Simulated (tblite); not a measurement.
**C5H7FOSi: geometry relaxation**

The run: geometry relaxation of C5H7FOSi, SMILES CO[Si@@H]1C=CC=C1F. Method and program: GFN2-xTB geometry optimisation, gas phase (tblite 0.8.0).

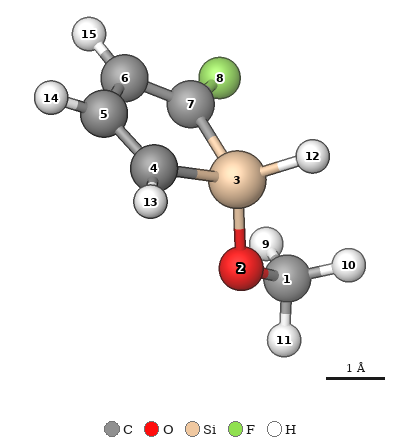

Figure 1. The input geometry (ball-and-stick view, seen at a tilt; atoms are numbered from 1 in the order of the input).

The input
```
{"job": {"xc": "GFN2-xTB", "basis": "xTB", "kind": "relax"}, "charge": 0, "multiplicity": 1}
C     -2.655200     0.042800     0.030400
O     -1.540100     0.340700    -0.786800
Si    -0.110400     0.770700    -0.023700
C      1.381300     0.666700    -1.173600
C      2.255800    -0.266800    -0.716100
C      1.858000    -0.952600     0.495800
C      0.682300    -0.557200     1.000800
F      0.148500    -1.072500     2.126000
H     -2.477000    -0.828300     0.672600
H     -2.956400     0.909200     0.644500
H     -3.505500    -0.195700    -0.631600
H     -0.220200     2.086700     0.653000
H      1.462600     1.277100    -2.035200
H      3.192000    -0.504400    -1.226000
H      2.479700    -1.708300     0.947900
```

The first line tells a small driver script what to run in tblite; the rest is the geometry in Å.

Run on 1 CPU thread, shared host.

Launched with:
```bash
OMP_NUM_THREADS=1 python <driver script> task.json out
```

Log
```
step      E/eV     max force
  0    -673.95615    1.730
  1    -674.03990    1.175
  2    -674.07015    0.550
  3    -674.08885    0.384
  4    -674.10311    0.340
  5    -674.11554    0.272
  6    -674.12377    0.172
  7    -674.12740    0.121
  8    -674.12979    0.117
  9    -674.13159    0.101
 10    -674.13272    0.088
 11    -674.13349    0.072
 12    -674.13439    0.079
 13    -674.13562    0.088
 14    -674.13698    0.115
 15    -674.13816    0.100
 16    -674.13918    0.085
 17    -674.14015    0.080
 18    -674.14100    0.060
 19    -674.14170    0.061
 20    -674.14240    0.084
 21    -674.14337    0.112
 22    -674.14468    0.123
 23    -674.14608    0.097
 24    -674.14715    0.091
 25    -674.14800    0.074
 26    -674.14898    0.092
 27    -674.15018    0.100
 28    -674.15123    0.072
 29    -674.15185    0.050
 30    -674.15220    0.048
 31    -674.15246    0.047
 32    -674.15273    0.044
 33    -674.15296    0.044
 34    -674.15319    0.046
 35    -674.15349    0.064
 36    -674.15394    0.070
 37    -674.15448    0.053
 38    -674.15492    0.039
 39    -674.15492    0.039
 40    -674.15507    0.031
 41    -674.15537    0.027
 42    -674.15547    0.032
 43    -674.15572    0.035
 44    -674.15580    0.031
 45    -674.15586    0.026
 46    -674.15593    0.022
 47    -674.15603    0.026
 48    -674.15612    0.025
 49    -674.15620    0.023
 50    -674.15629    0.031
 51    -674.15642    0.035
 52    -674.15655    0.028
 53    -674.15666    0.023
 54    -674.15674    0.027
 55    -674.15684    0.029
 56    -674.15693    0.030
 57    -674.15702    0.022
 58    -674.15709    0.022
 59    -674.15717    0.025
 60    -674.15729    0.029
 61    -674.15745    0.033
 62    -674.15758    0.027
 63    -674.15767    0.022
 64    -674.15775    0.020
 65    -674.15781    0.019
 66    -674.15787    0.022
 67    -674.15792    0.018
 68    -674.15796    0.019
 69    -674.15802    0.018
 70    -674.15810    0.023
 71    -674.15819    0.023
 72    -674.15828    0.025
 73    -674.15840    0.030
 74    -674.15855    0.030
 75    -674.15873    0.033
 76    -674.15893    0.034
 77    -674.15909    0.029
 78    -674.15922    0.027
 79    -674.15931    0.022
 80    -674.15937    0.019
 81    -674.15942    0.020
 82    -674.15945    0.018
 83    -674.15948    0.013
 84    -674.15950    0.013
 85    -674.15952    0.010
 86    -674.15953    0.010
 87    -674.15954    0.008
 88    -674.15955    0.009
 89    -674.15956    0.009
 90    -674.15958    0.008
 91    -674.15958    0.006
 92    -674.15959    0.004
 93    -674.15959    0.004
```

Trajectory as extended XYZ (Å, eV, eV/Å), 12 frames, from step=0 to step=93
```
15
Properties=species:S:1:pos:R:3:forces:R:3 step=0 energy=-673.95615
C    -2.6552    0.0428    0.0304   -0.6000   0.0320  -0.3500
O    -1.5401    0.3407   -0.7868    0.8350   0.2340   1.1640
Si   -0.1104    0.7707   -0.0237   -0.9880   0.7920  -1.1790
C     1.3813    0.6667   -1.1736    0.0330  -0.9440   0.7200
C     2.2558   -0.2668   -0.7161   -0.5500   1.0220  -0.8720
C     1.8580   -0.9526    0.4958   -0.0160  -0.1080   0.3090
C     0.6823   -0.5572    1.0008    0.3060  -0.5390   0.3760
F     0.1485   -1.0725    2.1260    0.0940  -0.2140   0.1950
H    -2.4770   -0.8283    0.6726    0.0800   0.2600  -0.0650
H    -2.9564    0.9092    0.6445    0.2640  -0.3140  -0.1370
H    -3.5055   -0.1957   -0.6316    0.3480   0.0630   0.1040
H    -0.2202    2.0867    0.6530   -0.0430  -0.3700  -0.0550
H     1.4626    1.2771   -2.0352    0.5090   0.0970  -0.4930
H     3.1920   -0.5044   -1.2260   -0.3150   0.0370   0.3140
H     2.4797   -1.7083    0.9479    0.0430  -0.0460  -0.0310
15
Properties=species:S:1:pos:R:3:forces:R:3 step=8 energy=-674.12979
C    -2.6739    0.0435    0.0268    0.0440   0.0080   0.0080
O    -1.5218    0.3505   -0.7202   -0.0460  -0.0090   0.0400
Si   -0.1189    0.7982   -0.0448    0.0010   0.0770  -0.0320
C     1.3407    0.6470   -1.2138   -0.0220   0.0400   0.0420
C     2.2101   -0.2427   -0.7207    0.0190   0.0060  -0.0390
C     1.8507   -0.9440    0.5034    0.0160   0.0120  -0.0520
C     0.6837   -0.5589    1.0228   -0.0120   0.0360   0.0170
F     0.1768   -1.1090    2.1471   -0.0150  -0.0280   0.0820
H    -2.4838   -0.8138    0.6774   -0.0780   0.0250  -0.0430
H    -2.9566    0.8957    0.6498   -0.0710  -0.0490  -0.0500
H    -3.4782   -0.1921   -0.6708    0.0500   0.0200   0.0230
H    -0.2309    2.0701    0.6707    0.0200  -0.0120   0.0500
H     1.5558    1.2459   -2.0827   -0.0250  -0.1140   0.0090
H     3.1511   -0.4790   -1.1903    0.1040  -0.0020  -0.0350
H     2.4907   -1.7036    0.9234    0.0130  -0.0090  -0.0220
15
Properties=species:S:1:pos:R:3:forces:R:3 step=16 energy=-674.13918
C    -2.6869    0.0448    0.0210    0.0120   0.0110   0.0050
O    -1.5167    0.3626   -0.6896   -0.0470   0.0030  -0.0250
Si   -0.1083    0.8140   -0.0292   -0.0250  -0.0170   0.0090
C     1.3439    0.6442   -1.2106   -0.0770   0.0010  -0.0360
C     2.2202   -0.2408   -0.7221   -0.0260   0.0320  -0.0310
C     1.8583   -0.9389    0.5013    0.0550   0.0020  -0.0020
C     0.6965   -0.5487    1.0298    0.0500  -0.0110   0.0310
F     0.1985   -1.1028    2.1571   -0.0160  -0.0100   0.0510
H    -2.5196   -0.8170    0.6707   -0.0180   0.0170  -0.0230
H    -3.0019    0.8894    0.6370   -0.0210  -0.0070  -0.0150
H    -3.4705   -0.1903   -0.6998    0.0540   0.0090  -0.0190
H    -0.2166    2.0713    0.7121    0.0340   0.0070   0.0040
H     1.5407    1.1979   -2.1113   -0.0140   0.0360   0.0190
H     3.1649   -0.4684   -1.1937    0.0040  -0.0340  -0.0130
H     2.4931   -1.7092    0.9054    0.0380  -0.0390   0.0460
15
Properties=species:S:1:pos:R:3:forces:R:3 step=25 energy=-674.14800
C    -2.7099    0.0557   -0.0030   -0.0140  -0.0120  -0.0030
O    -1.5140    0.3928   -0.6536   -0.0330  -0.0260  -0.0040
Si   -0.0989    0.8041    0.0094   -0.0220   0.0130   0.0330
C     1.3132    0.6173   -1.2126   -0.0170   0.0700   0.0170
C     2.2127   -0.2487   -0.7319   -0.0150   0.0360  -0.0210
C     1.8882   -0.9346    0.5107    0.0060  -0.0110  -0.0260
C     0.7372   -0.5437    1.0628   -0.0270  -0.0620  -0.0270
F     0.2519   -1.0958    2.1970    0.0380  -0.0090   0.0580
H    -2.5693   -0.8106    0.6467    0.0100   0.0120  -0.0140
H    -3.0767    0.8877    0.6023    0.0290   0.0130  -0.0340
H    -3.4433   -0.1849   -0.7718   -0.0250   0.0000  -0.0050
H    -0.1577    2.0614    0.7529    0.0000   0.0440   0.0190
H     1.4805    1.1820   -2.1122    0.0270  -0.0230  -0.0150
H     3.1484   -0.4715   -1.2231    0.0110  -0.0440  -0.0120
H     2.5332   -1.7033    0.9044    0.0320   0.0010   0.0350
15
Properties=species:S:1:pos:R:3:forces:R:3 step=33 energy=-674.15296
C    -2.7242    0.0622   -0.0248   -0.0180  -0.0040   0.0030
O    -1.5110    0.4028   -0.6380    0.0020  -0.0160  -0.0020
Si   -0.0990    0.7988    0.0419    0.0010  -0.0060  -0.0050
C     1.2984    0.6216   -1.1998    0.0040  -0.0050   0.0000
C     2.1998   -0.2536   -0.7398    0.0150   0.0040  -0.0120
C     1.9019   -0.9343    0.5121    0.0040   0.0070  -0.0150
C     0.7492   -0.5619    1.0745    0.0220   0.0030   0.0180
F     0.3134   -1.0970    2.2377   -0.0130  -0.0010   0.0130
H    -2.6013   -0.8033    0.6282    0.0130  -0.0010   0.0160
H    -3.1109    0.8948    0.5654    0.0180   0.0270   0.0020
H    -3.4366   -0.1818   -0.8121   -0.0080   0.0030  -0.0300
H    -0.1277    2.0604    0.7832   -0.0340  -0.0120   0.0260
H     1.4512    1.1704   -2.1122    0.0010   0.0000   0.0090
H     3.1228   -0.4891   -1.2497    0.0020  -0.0170  -0.0190
H     2.5699   -1.6821    0.9115   -0.0110   0.0170  -0.0010
15
Properties=species:S:1:pos:R:3:forces:R:3 step=42 energy=-674.15547
C    -2.7261    0.0674   -0.0353   -0.0040   0.0000   0.0040
O    -1.5036    0.3880   -0.6399    0.0200  -0.0100  -0.0140
Si   -0.1000    0.7930    0.0528    0.0170   0.0030  -0.0120
C     1.2969    0.6257   -1.1936   -0.0080  -0.0090   0.0000
C     2.1969   -0.2576   -0.7461    0.0010   0.0020  -0.0040
C     1.9112   -0.9297    0.5136    0.0050  -0.0080  -0.0160
C     0.7606   -0.5611    1.0828    0.0250  -0.0190   0.0060
F     0.3387   -1.0947    2.2519   -0.0140   0.0100   0.0140
H    -2.6167   -0.7922    0.6273   -0.0010  -0.0130   0.0180
H    -3.1061    0.9106    0.5438    0.0020   0.0280   0.0040
H    -3.4343   -0.1757   -0.8269   -0.0060   0.0020  -0.0210
H    -0.1555    2.0417    0.8138   -0.0190   0.0030   0.0080
H     1.4415    1.1723   -2.1090   -0.0100  -0.0110   0.0140
H     3.1065   -0.5101   -1.2733   -0.0050   0.0180   0.0110
H     2.5855   -1.6697    0.9162   -0.0020   0.0030  -0.0120
15
Properties=species:S:1:pos:R:3:forces:R:3 step=50 energy=-674.15629
C    -2.7251    0.0695   -0.0357    0.0010   0.0010  -0.0070
O    -1.4992    0.3760   -0.6403    0.0220  -0.0160  -0.0150
Si   -0.1002    0.7893    0.0552    0.0150   0.0030  -0.0030
C     1.2934    0.6224   -1.1931   -0.0030   0.0070  -0.0020
C     2.1971   -0.2568   -0.7456    0.0010  -0.0010  -0.0070
C     1.9125   -0.9342    0.5120    0.0160   0.0140  -0.0050
C     0.7656   -0.5614    1.0861    0.0100  -0.0120   0.0010
F     0.3395   -1.0891    2.2564    0.0140  -0.0100   0.0020
H    -2.6240   -0.7880    0.6317   -0.0070   0.0060   0.0110
H    -3.0960    0.9215    0.5371   -0.0150   0.0010  -0.0020
H    -3.4307   -0.1722   -0.8302   -0.0250   0.0060   0.0020
H    -0.1709    2.0369    0.8170   -0.0050   0.0010   0.0020
H     1.4341    1.1694   -2.1086    0.0030  -0.0010   0.0100
H     3.1103   -0.4993   -1.2711   -0.0120  -0.0040   0.0080
H     2.5893   -1.6760    0.9071   -0.0150   0.0060   0.0040
15
Properties=species:S:1:pos:R:3:forces:R:3 step=59 energy=-674.15717
C    -2.7272    0.0736   -0.0402   -0.0020   0.0040   0.0030
O    -1.4919    0.3442   -0.6430    0.0110   0.0140  -0.0040
Si   -0.1023    0.7813    0.0590    0.0160  -0.0090  -0.0020
C     1.2920    0.6239   -1.1904    0.0000  -0.0020   0.0050
C     2.1995   -0.2531   -0.7458   -0.0080  -0.0060  -0.0090
C     1.9187   -0.9334    0.5108    0.0120   0.0100  -0.0020
C     0.7750   -0.5616    1.0919    0.0080  -0.0190  -0.0040
F     0.3595   -1.0958    2.2630   -0.0060   0.0030  -0.0010
H    -2.6440   -0.7746    0.6414   -0.0240  -0.0040   0.0060
H    -3.0838    0.9408    0.5185   -0.0030   0.0110   0.0060
H    -3.4380   -0.1631   -0.8317    0.0010  -0.0110  -0.0050
H    -0.1953    2.0279    0.8214    0.0010  -0.0120  -0.0120
H     1.4284    1.1712   -2.1065    0.0030   0.0010   0.0170
H     3.1126   -0.4934   -1.2724   -0.0140   0.0020   0.0020
H     2.5925   -1.6800    0.9022    0.0050   0.0170   0.0010
15
Properties=species:S:1:pos:R:3:forces:R:3 step=67 energy=-674.15792
C    -2.7339    0.0801   -0.0427   -0.0050   0.0000   0.0000
O    -1.4899    0.3206   -0.6413   -0.0060   0.0030   0.0170
Si   -0.1040    0.7667    0.0626    0.0010   0.0010  -0.0050
C     1.2911    0.6238   -1.1867    0.0020   0.0000   0.0070
C     2.2012   -0.2529   -0.7476    0.0000  -0.0030  -0.0010
C     1.9292   -0.9334    0.5109    0.0020   0.0040  -0.0020
C     0.7832   -0.5714    1.0935    0.0030   0.0060  -0.0020
F     0.3743   -1.1032    2.2680    0.0030  -0.0020  -0.0060
H    -2.6748   -0.7599    0.6522    0.0050   0.0050  -0.0030
H    -3.0786    0.9617    0.5015   -0.0050   0.0000  -0.0110
H    -3.4419   -0.1574   -0.8366   -0.0070   0.0040  -0.0020
H    -0.2108    2.0158    0.8184    0.0090  -0.0140   0.0030
H     1.4273    1.1794   -2.0977   -0.0090  -0.0150   0.0020
H     3.1110   -0.4916   -1.2802    0.0060   0.0070   0.0090
H     2.6123   -1.6703    0.9039    0.0010   0.0050  -0.0040
15
Properties=species:S:1:pos:R:3:forces:R:3 step=76 energy=-674.15893
C    -2.7544    0.0934   -0.0474    0.0110   0.0030  -0.0060
O    -1.4976    0.3050   -0.6319   -0.0170   0.0030   0.0230
Si   -0.1068    0.7421    0.0675   -0.0030   0.0170  -0.0200
C     1.2865    0.6138   -1.1862   -0.0090  -0.0080  -0.0080
C     2.2115   -0.2469   -0.7470   -0.0060   0.0020   0.0060
C     1.9511   -0.9279    0.5132   -0.0030  -0.0050   0.0050
C     0.7981   -0.5859    1.0936   -0.0130  -0.0080  -0.0010
F     0.3951   -1.1204    2.2683    0.0130  -0.0180   0.0130
H    -2.7164   -0.7347    0.6640   -0.0030   0.0320  -0.0120
H    -3.0974    0.9917    0.4716    0.0230  -0.0240  -0.0050
H    -3.4546   -0.1491   -0.8474    0.0130  -0.0030   0.0040
H    -0.2018    1.9872    0.8315   -0.0030  -0.0020   0.0000
H     1.4089    1.1666   -2.1006    0.0010  -0.0060  -0.0030
H     3.1258   -0.4750   -1.2767   -0.0060   0.0200  -0.0070
H     2.6477   -1.6520    0.9057    0.0020  -0.0030   0.0120
15
Properties=species:S:1:pos:R:3:forces:R:3 step=84 energy=-674.15950
C    -2.7656    0.1046   -0.0531    0.0070   0.0020   0.0030
O    -1.5000    0.2857   -0.6254   -0.0020  -0.0020  -0.0040
Si   -0.1096    0.7237    0.0722   -0.0050   0.0010  -0.0030
C     1.2787    0.6046   -1.1872   -0.0030   0.0040   0.0040
C     2.2159   -0.2416   -0.7457   -0.0020   0.0000  -0.0030
C     1.9652   -0.9254    0.5148    0.0020   0.0020   0.0010
C     0.8076   -0.5993    1.0955   -0.0020  -0.0020   0.0020
F     0.4188   -1.1390    2.2729   -0.0050  -0.0060   0.0020
H    -2.7502   -0.7085    0.6752    0.0040   0.0000  -0.0050
H    -3.0981    1.0168    0.4466    0.0000   0.0010  -0.0080
H    -3.4597   -0.1424   -0.8571    0.0070   0.0030   0.0100
H    -0.2066    1.9663    0.8404    0.0010   0.0000  -0.0020
H     1.3958    1.1561   -2.1032   -0.0080  -0.0020   0.0020
H     3.1327   -0.4538   -1.2771    0.0020  -0.0020  -0.0010
H     2.6707   -1.6398    0.9094    0.0040   0.0010   0.0010
15
Properties=species:S:1:pos:R:3:forces:R:3 step=93 energy=-674.15959
C    -2.7653    0.1070   -0.0541    0.0000   0.0000   0.0010
O    -1.4994    0.2829   -0.6271   -0.0030   0.0000  -0.0010
Si   -0.1106    0.7201    0.0737   -0.0020   0.0000  -0.0010
C     1.2766    0.6036   -1.1862    0.0000   0.0010   0.0010
C     2.2160   -0.2402   -0.7450   -0.0010  -0.0010  -0.0020
C     1.9676   -0.9238    0.5162    0.0010   0.0010  -0.0010
C     0.8080   -0.6030    1.0961    0.0010   0.0000  -0.0010
F     0.4201   -1.1456    2.2727   -0.0020   0.0000  -0.0010
H    -2.7515   -0.7037    0.6767    0.0010   0.0030   0.0010
H    -3.0960    1.0222    0.4410    0.0020  -0.0020   0.0000
H    -3.4599   -0.1415   -0.8567    0.0010  -0.0010   0.0000
H    -0.2072    1.9632    0.8409   -0.0020  -0.0010   0.0030
H     1.3889    1.1539   -2.1034    0.0020  -0.0020   0.0000
H     3.1325   -0.4516   -1.2775    0.0010  -0.0010   0.0010
H     2.6758   -1.6356    0.9109    0.0000   0.0010   0.0000
```

Key numbers

| quantity | value |
| --- | --- |
| outcome | converged |
| total energy | −674.1596 eV |
| wall time | 0.57 s |
| peak memory | 0.96 GiB |

Hardware used: one thread of Arm Neoverse V1. The machine was shared with other jobs.
